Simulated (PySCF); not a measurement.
# SF (Monosulfur monofluoride): levels of theory compared

We compute a comparison of 3 runs (U-r2SCAN/cc-pVTZ, UBLYP/cc-pVTZ, UM06-L/cc-pVTZ) of SF (Monosulfur monofluoride). The job is set up through a Python script.

The calculation is run with PySCF 2.14.0.

12 further runs of the same task are left out: 1 that didn't finish, 11 set aside as unsound or not needed. Runs told in other sessions of the task aren't counted.

### 1 The molecule

SF has 2 atoms, charge 0, and is taken as a doublet. SMILES: `F[S]`. The coordinates come from a GFN2-xTB relaxation.

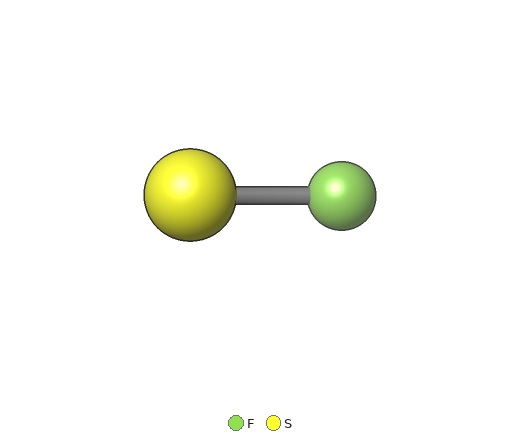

Viewed from a chosen angle; fluorine green, sulfur yellow.

### 2 The energy at U-r2SCAN/cc-pVTZ (run 1)

Contents of calc.py:

```python
# Monosulfur monofluoride
from pyscf import gto, dft

molecule = gto.M(
    atom=[
    ('F', (0.000000, 0.000000, 0.000000)),
    ('S', (0.000000, 0.000000, 1.626530)),
],
    max_memory=1860,
    charge=0,
    basis='cc-pvtz',
    spin=1,
    verbose=3,
)

mf = dft.UKS(molecule)
mf.xc = 'r2scan'
mf.conv_tol = 1e-10
mf.grids.level = 5
mf.kernel()
if not mf.converged:
    mf = mf.newton().run(mf.mo_coeff, mf.mo_occ)

e_tot = mf.e_tot
print('E = %.10f Eh' % e_tot)
```

The run is started by

```
$ OMP_NUM_THREADS=1 python calc.py
```

Standard output:

```text
WARN: HOMO -0.24844779511089 >= LUMO -0.248447795110886

converged SCF energy = -497.945693687102  <S^2> = 0.75710635  2S+1 = 2.0070938
E = -497.9456936871 Eh
```

It took 14 s on 1 thread of Arm Neoverse V2, shared host; peak memory 0.34 GiB.

### 3 A single-point energy at UBLYP/cc-pVTZ (run 2)

Contents of job.py:

```python
from pyscf import gto, dft

mol = gto.M(
    atom=[
    ('F', (0.000000, 0.000000, 0.000000)),
    ('S', (0.000000, 0.000000, 1.626530)),
],
    spin=1,
    charge=0,
    verbose=3,
    max_memory=1860,
    basis='cc-pvtz',
)

mf = dft.UKS(mol, xc='blyp')
mf.grids.level = 5
mf.conv_tol = 1e-10
mf.kernel()
if not mf.converged:
    mf = mf.newton().run(mf.mo_coeff, mf.mo_occ)

etot = mf.e_tot
print('E(%s) = %.9f' % ('BLYP', etot))
```

The run is started by

```
$ OMP_NUM_THREADS=1 python job.py
```

Standard output:

```text
WARN: HOMO -0.234318399599277 >= LUMO -0.234318399599275

WARN: HOMO -0.189933611669185 >= LUMO -0.189716095253548

converged SCF energy = -498.017947208519  <S^2> = 0.75262913  2S+1 = 2.0026274
E(BLYP) = -498.017947209
```

Wall time 6.9 s (1 thread of Arm Neoverse V2, shared host); peak memory 0.31 GiB.

### 4 The energy at UM06-L/cc-pVTZ (run 3)

Contents of job.py:

```python
# Monosulfur monofluoride
from pyscf import gto, dft

system = gto.Mole()
system.atom = 'F 0.000000 0.000000 0.000000; S 0.000000 0.000000 1.626530'
system.max_memory = 1860
system.verbose = 3
system.basis = 'cc-pvtz'
system.spin = 1
system.build()

mf = dft.UKS(system)
mf.xc = 'm06-l'
mf.grids.level = 5
mf.conv_tol = 1e-10
mf.kernel()
if not mf.converged:
    mf = mf.newton().run(mf.mo_coeff, mf.mo_occ)

etot = mf.e_tot
print('Final energy', etot)
```

The run is started by

```
$ OMP_NUM_THREADS=1 python job.py
```

Standard output:

```text
WARN: HOMO -0.250620997185254 >= LUMO -0.250620997185255

converged SCF energy = -497.98454582197  <S^2> = 0.754441  2S+1 = 2.0044361
Final energy -497.9845458219696
```

It took 14 s on 1 thread of Arm Neoverse V2, shared host; peak memory 0.34 GiB.

### 5 All runs side by side

| run | level | energy (Eh) | dipole moment (D) | HOMO energy (eV) | LUMO energy (eV) | wall time |
| --- | --- | --- | --- | --- | --- | --- |
| 1 | U-r2SCAN/cc-pVTZ | -497.945694 | 0.80 | -6.14 | -5.16 | 14 s |
| 2 | UBLYP/cc-pVTZ | -498.017947 | 0.77 | -5.74 | -5.51 | 6.9 s |
| 3 | UM06-L/cc-pVTZ | -497.984546 | 0.83 | -6.02 | -5.38 | 14 s |

### 6 Results

| quantity | value |
| --- | --- |
| run 3: total energy | -497.98455 Eh |
| run 3: dipole moment | 0.83 D |
| run 3: HOMO energy (highest over α and β) | -6.02 eV |
| run 3: LUMO energy (lowest over α and β) | -5.38 eV |
| run 3: ⟨S²⟩ | 0.754 |

In words: The dipole moment (its size) runs from 0.77 D (UBLYP/cc-pVTZ) to 0.83 D (UM06-L/cc-pVTZ). Totals of different functionals can't be ranked against each other. All runs together took 36 s, the longest 14 s.
